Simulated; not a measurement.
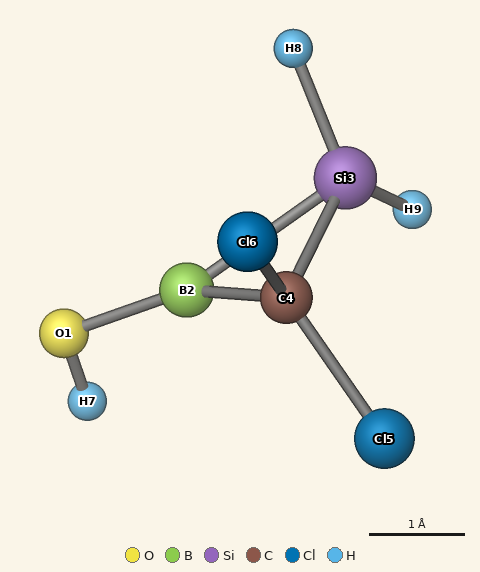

CH$_{3}$BCl$_{2}$OSi, before the relaxation. A ball-and-stick model, seen from a free direction.

The run was meant to prepare an end point of a later path (torsion) calculation, from a guessed geometry; whether the relaxed structure still is that end point isn't judged here.

Theory: RKS B3LYP-D4/STO-3G.

Input file:
```yaml
crystal:
  periodic: [false, false, false]
  atoms:
    - { symbol: O, position_ang: [2.2818, -0.1794, -0.3346] }
    - { symbol: B, position_ang: [0.7971, 0.018, -0.1178] }
    - { symbol: Si, position_ang: [-0.9144, -0.2434, 1.0081] }
    - { symbol: C, position_ang: [-0.5468, 0.5297, -0.5664] }
    - { symbol: Cl, position_ang: [-1.3093, -0.3717, -1.96] }
    - { symbol: Cl, position_ang: [-0.8102, 2.3024, -0.5835] }
    - { symbol: H, position_ang: [2.3422, -0.9995, -0.8133] }
    - { symbol: H, position_ang: [-0.645, 0.5768, 2.2299] }
    - { symbol: H, position_ang: [-1.107, -1.6792, 1.1205] }
basis:
  gaussian: { orbitals: STO-3G }
hamiltonian:
  xc: b3lyp
  dispersion: d4
relax:
  f_tol: 0.015
  max_steps: 40
output:
  orbitals: {}
```

Launched with:
```bash
dft run input.yaml --threads 1 --pin off --max-ram 2048MiB --backend cpu --events-out ev --progress --plain --runs-dir out
```

> Predict the outcome.

After 12 geometry steps the energy has fallen by 275.6 kJ/mol. Largest force component: 4.8 eV/Å at the start, 0.0072 eV/Å at the end. H7 moves most after the best rigid fit: 0.71 Å. By element the largest moves are H 0.71 Å, O 0.56 Å, Si 0.39 Å, Cl 0.23 Å, B 0.19 Å, C 0.06 Å. Near-neighbour distances that change, for instance: O1–B2 1.513 → 1.338 Å, B2–Si3 2.065 → 1.915 Å, Si3–C4 1.792 → 1.902 Å, B2–C4 1.506 → 1.587 Å. Among the angles between lasting bonds that change: B2–Si3–H8 103.1° → 122.5°, B2–Si3–H9 106.1° → 122.6°, O1–B2–C4 151.3° → 135.0°. Among other motions, torsion angles change about O1–B2 by about 90°. The run took 41 s on 1 thread of Arm Neoverse V2, with other jobs on the host, peak memory 0.17 GiB.

Step by step:

```csv
step,"E − E(0), kJ/mol","largest force component, eV/Å"
0,0.00,4.7590
1,-136.97,2.4124
2,-173.52,1.3190
3,-194.45,0.8283
4,-217.56,2.4256
5,-238.70,3.1091
6,-265.74,1.6563
7,-268.25,0.5370
8,-274.98,0.2958
9,-275.35,0.0734
10,-275.47,0.0433
11,-275.57,0.0324
12,-275.58,0.0072
```

Final geometry:

```xyz
9

O     2.0033   -0.2168   -0.8175
B     0.8078   -0.1454   -0.2207
Si   -0.5663   -0.3911    1.0900
C    -0.5944    0.4976   -0.5918
Cl   -1.5101   -0.2796   -2.0083
Cl   -0.6738    2.3523   -0.6352
H     2.6786   -0.7310   -0.2511
H    -0.6973    0.4651    2.2476
H    -1.3593   -1.5974    1.1699
```

After the run, drawn alike:

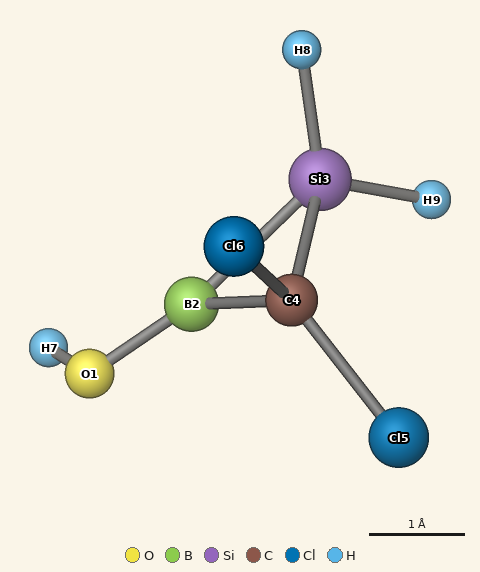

Limits of the set-up: STO-3G is a minimal basis, so the numbers are rough.
